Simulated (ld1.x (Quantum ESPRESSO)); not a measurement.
Run report: S, pseudopotential generation

Sulfur (S, Z = 16), core [Ne], reference valence 3s2 3p3 (an ion of charge +1), valence charge 6. Level asked for: PAW potential, PBE, scalar-relativistic, made with ld1.x (Quantum ESPRESSO) 7.5.

### Input file
```
 &input
   title='S', zed=16., rel=1, dft='PBE', iswitch=3,
   config='[Ne] 3s2 3p3 3d-2',
   nld=3, rlderiv=1.95, eminld=-4.0, emaxld=5.0, deld=0.02
 /
 &inputp
   pseudotype=3, lpaw=.true., tm=.true., lloc=-1, rcloc=1.45,
   nlcc=.true., new_core_ps=.true., rcore=0.65,
   which_augfun='BESSEL', rmatch_augfun=0.90,
   file_pseudopw='S.UPF', file_wfcaegen='ae.wfc', file_wfcncgen='nc.wfc', file_beta='beta', file_chi='chi', file_wfcusgen='us.wfc'
 /
6
3S  1  0   2.00   0.00  1.00  1.30  0.0
3S  1  0   0.00  -0.25  1.00  1.30  0.0
3P  2  1   3.00   0.00  1.45  1.80  0.0
3P  2  1   0.00   3.10  1.45  1.80  0.0
3D  3  2  -2.00   0.40  1.10  1.40  0.0
3D  3  2  -2.00   2.10  1.10  1.40  0.0
 &test
   configts(1)='3s2 3p3'
 /
```

Command:
```bash
ld1.x < S.in > S.out
```

### Log
```
     Program LD1 v.7.5
     --------------------------- All-electron run ----------------------------

     S
     scalar relativistic calculation

     atomic number is 16.00
     dft =PBE   lsd =0 sic =0 latt =0  beta=0.20 tr2=1.0E-14
     Exchange-correlation= PBE
                           (   1   4   3   4   0   0   0)
     mesh =1151 r(mesh) =  99.72449 a.u. xmin = -7.00 dx = 0.01250
     1 Ry =  13.60569312 eV, c = 137.03599908

     n l     nl                  e(Ry)          e(Ha)          e(eV)
     1 0     1S 1( 2.00)      -177.7138       -88.8569     -2417.9200
     2 0     2S 1( 2.00)       -16.4232        -8.2116      -223.4495
     2 1     2P 1( 6.00)       -12.3678        -6.1839      -168.2722
     3 0     3S 1( 2.00)        -2.0308        -1.0154       -27.6301
     3 1     3P 1( 3.00)        -1.2345        -0.6172       -16.7959

     final scf error:  3.2E-15 reached in  24 iterations

     Etot =    -797.228269 Ry,    -398.614134 Ha,  -10846.843170 eV

     Ekin =     800.311915 Ry,     400.155958 Ha,   10888.798319 eV
     Encl =   -1888.907121 Ry,    -944.453561 Ha,  -25699.890626 eV
     Eh   =     341.659497 Ry,     170.829749 Ha,    4648.514272 eV
     Exc  =     -50.292560 Ry,     -25.146280 Ha,    -684.265136 eV

     normalization and overlap integrals

     s(1S/1S) =  1.000000  <r> =   0.0969  <r2> =    0.0126  r(max) =   0.0633
     s(2S/2S) =  1.000000  <r> =   0.4788  <r2> =    0.2728  r(max) =   0.3877
     s(2P/2P) =  1.000000  <r> =   0.4423  <r2> =    0.2445  r(max) =   0.3254
     s(3S/3S) =  1.000000  <r> =   1.6367  <r2> =    3.0931  r(max) =   1.3874
     s(3P/3P) =  1.000000  <r> =   1.8954  <r2> =    4.2337  r(max) =   1.5526

     ------------------------ End of All-electron run ------------------------

     --------------------- Generating PAW atomic setup --------------------

      Generating local potential from pseudized AE potential:
      Matching radius rcloc =   1.4500

      Local pseudo, rcloc= 1.459 Estimated cut-off energy=    11.10 Ry

      Computing core charge for nlcc:

       r > 0.66 : true rho core
      Core charge pseudized with two Bessel functions
      Integrated core pseudo-charge :   7.54
      Wfc-us  3S rcutus= 1.287  Estimated cut-off energy=    26.03 Ry
      Wfc-us  3S rcutus= 1.287  Estimated cut-off energy=    28.59 Ry
      Wfc-us  3P rcutus= 1.781  Estimated cut-off energy=    24.17 Ry
      Wfc-us  3P rcutus= 1.781  Estimated cut-off energy=    43.85 Ry
      Wfc-us  3D rcutus= 1.387  Estimated cut-off energy=    56.93 Ry
      Wfc-us  3D rcutus= 1.387  Estimated cut-off energy=    60.70 Ry

     Required augmentation: BESSEL   radius:    0.900000
     Suggested rho cutoff for augmentation: 120.68 Ry

 %%%%%%%%%%%%%%%%%%%%%%%%%%%%%%%%%%%%%%%%%%%%%%%%%%%%%%%%%%%%%%%%%%%%%%%%%%%%%%
     Error in routine new_paw_hamiltonian (1):
     negative rho
 %%%%%%%%%%%%%%%%%%%%%%%%%%%%%%%%%%%%%%%%%%%%%%%%%%%%%%%%%%%%%%%%%%%%%%%%%%%%%%

     stopping ...
```

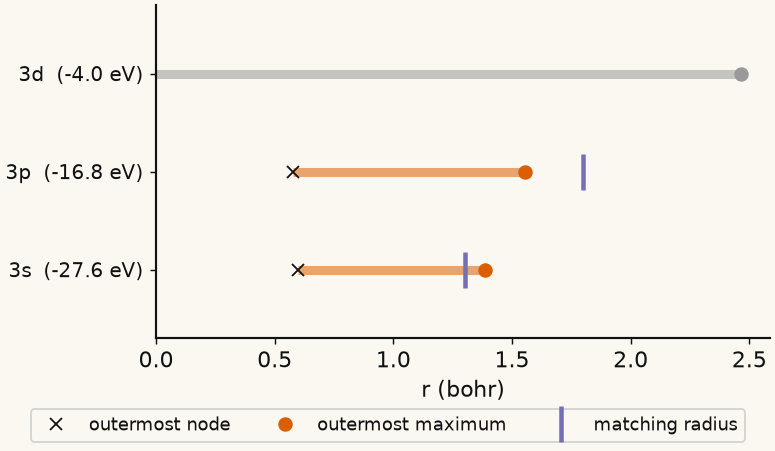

*Outer shells of the all-electron reference atom: each bar runs from the outermost node (or the nucleus) to the outermost maximum of u(r); the tick is the radius chosen for the pseudo-wave. Shells without a tick have no pseudo-wave of their own. Levels, nodes and maxima are from ld1.x, scalar-relativistic.*

- Radii against the shells: 3s: 1.30 bohr, between node and maximum; 3p: 1.80 bohr, outside the maximum.

### Outcome

```
quantity                      value
 outcome        ended with an error
hardware  1 CPU thread, shared host
```

### Diagnosis

The generator stopped with the message “new_paw_hamiltonian: negative rho”. In words: the spherical valence density built from the smooth waves and the augmentation charge turned negative at some radius.

The run behind this lasted 0.19 s of wall time on one thread (processor not recorded).
